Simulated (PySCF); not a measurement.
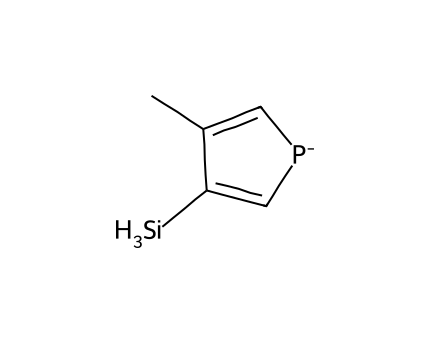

State: charge −1, singlet. Computed geometry: GFN2-xTB optimisation. No frequency run is at hand to confirm it as a minimum. Properties computed with ωB97X-D/def2-SVPD, gas phase (PySCF 2.14.0).

What does the calculation give?

The species is C5H8PSi(-) (`Cc1c[p-]cc1[SiH3]`).
- HOMO energy (Kohn–Sham orbital): −2.42 eV
- mean static polarisability: 125.0 bohr³

The geometry is semi-empirical. Around P, Si such bond lengths and angles can be off by a tenth of an ångström or more and by several degrees, and values that hang on the shape move with them.

The TDDFT wB97X-D/def2-SVPD run behind this (15 atoms in its input) took 94 s (wall time) on one thread (processor not recorded).
